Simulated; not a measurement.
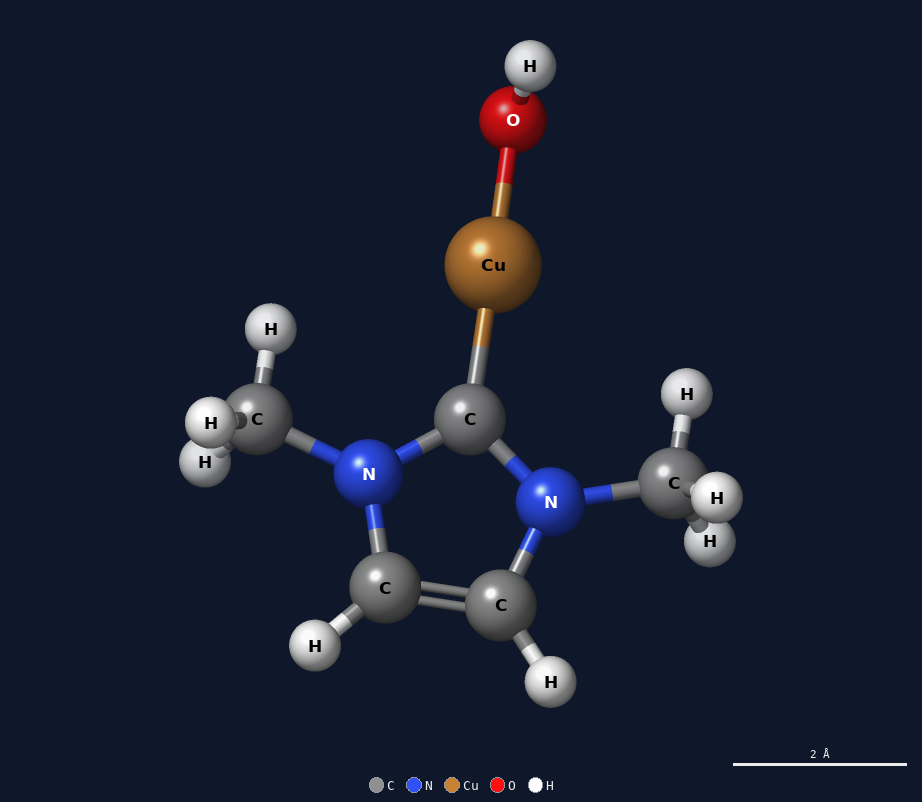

The picture shows the input geometry.

The calculation was set up as follows.

```yaml
crystal:
  periodic: [false, false, false]
  atoms:
    - {symbol: C, position_ang: [1.864628, -1.225974, -0.995903]}
    - {symbol: N, position_ang: [0.812136, -0.245546, -0.868450]}
    - {symbol: C, position_ang: [0.528843, 0.720410, -1.802881]}
    - {symbol: C, position_ang: [-0.515567, 1.426957, -1.319581]}
    - {symbol: N, position_ang: [-0.835896, 0.868784, -0.106105]}
    - {symbol: C, position_ang: [-1.904523, 1.326620, 0.750338]}
    - {symbol: C, position_ang: [-0.023344, -0.170442, 0.192681]}
    - {symbol: Cu, position_ang: [-0.043325, -1.253074, 1.721490]}
    - {symbol: O, position_ang: [-0.119753, -2.370294, 3.121160]}
    - {symbol: H, position_ang: [2.834363, -0.733651, -1.086490]}
    - {symbol: H, position_ang: [1.694911, -1.856352, -1.870428]}
    - {symbol: H, position_ang: [1.856236, -1.844766, -0.099786]}
    - {symbol: H, position_ang: [1.083001, 0.824031, -2.720341]}
    - {symbol: H, position_ang: [-1.047891, 2.266513, -1.733493]}
    - {symbol: H, position_ang: [-1.929500, 0.682010, 1.627737]}
    - {symbol: H, position_ang: [-2.861903, 1.264989, 0.230234]}
    - {symbol: H, position_ang: [-1.727795, 2.357047, 1.063676]}
    - {symbol: H, position_ang: [0.335380, -2.037253, 3.896164]}
basis:
  gaussian: {orbitals: def2-SVP}
hamiltonian: {xc: {name: r2SCAN}}
md: {timestep: 1 fs, n_steps: 30, ensemble: nve, temperature: 700, initial_velocities: maxwell_boltzmann, seed: 741}
```

It was started with:

```sh
dft run in.yaml --threads 4 --pin off --events-out ev --progress --plain --max-ram 66560MiB --backend cuda --devices 0, --max-vram 37GiB
```

Output (its end):

```
mean field -54979.18889768 eV, -2020.4479257569 hartree, gradient 1.6e-5 eV, S^2 0.000000; 1 other end points of the search recorded, 0 dependent functions left out
the calculation of the forces begins
reference -54979.18892068 eV, -2020.4479266022 hartree; 45, 45 occupied and 143, 143 virtual orbitals, 2183 factors
md step    30: t =    30.00 fs  T =   399.8 K  F+E_penalty+E_count = -54979.18889768 eV  E_kin = 0.826857 eV  conserved = -54978.36204079 eV  (58 SCF iters)
Total energy: -54979.18892068 eV, -2020.4479266022 hartree
Atom 0 at     1.838292    -1.364310    -0.922821 Å, force    -3.802257     0.468154     1.445037 eV/Å
Atom 1 at     0.788730    -0.234733    -0.853890 Å, force     3.260240    -2.755412    -2.123833 eV/Å
Atom 2 at     0.519346     0.720049    -1.794124 Å, force    -0.780185     1.408741     0.634760 eV/Å
Atom 3 at    -0.474477     1.475978    -1.217635 Å, force    -0.109034     0.302149    -0.927332 eV/Å
Atom 4 at    -0.812740     0.916759    -0.026160 Å, force     0.096720    -0.799577     0.637896 eV/Å
Atom 5 at    -1.988655     1.212736     0.803335 Å, force     0.503373     0.171733    -0.517852 eV/Å
Atom 6 at    -0.024176    -0.202753     0.168976 Å, force    -1.451138     0.816792     2.104131 eV/Å
Atom 7 at    -0.006916    -1.247725     1.633113 Å, force    -0.433946    -1.131486     1.959901 eV/Å
Atom 8 at    -0.124715    -2.248526     3.196502 Å, force     0.051545     0.980357    -0.707305 eV/Å
Atom 9 at     2.792886    -1.002859    -0.713552 Å, force     1.936410     0.852284     0.855379 eV/Å
Atom 10 at     1.860318    -1.808705    -1.875998 Å, force    -0.254921    -0.595013    -1.782190 eV/Å
Atom 11 at     1.438664    -2.124690    -0.178809 Å, force     0.777129     0.795057    -0.579382 eV/Å
Atom 12 at     1.019678     0.950332    -2.716670 Å, force     0.520855    -0.331976    -0.359392 eV/Å
Atom 13 at    -0.981687     2.341063    -1.609117 Å, force    -0.206620     0.401705    -0.200285 eV/Å
Atom 14 at    -1.923486     0.588192     1.716422 Å, force    -0.308054    -0.305949    -0.557813 eV/Å
Atom 15 at    -2.864240     1.070655     0.136085 Å, force    -0.094845    -0.195046     0.761100 eV/Å
Atom 16 at    -1.987299     2.244058     1.178278 Å, force     0.160279     0.283236    -0.262502 eV/Å
Atom 17 at    -0.381318    -1.611709     3.894037 Å, force     0.134448    -0.365750    -0.380318 eV/Å
Dipole moment:     0.008521     1.094991    -1.259540 e Å
```

Self-consistency was reached.

The run behind this (18 atoms in its input) needed 74 s on one NVIDIA H100 GPU, with 4 threads of AMD EPYC 7R13. The host and GPU were shared, so the time is rough. The program was a development build.
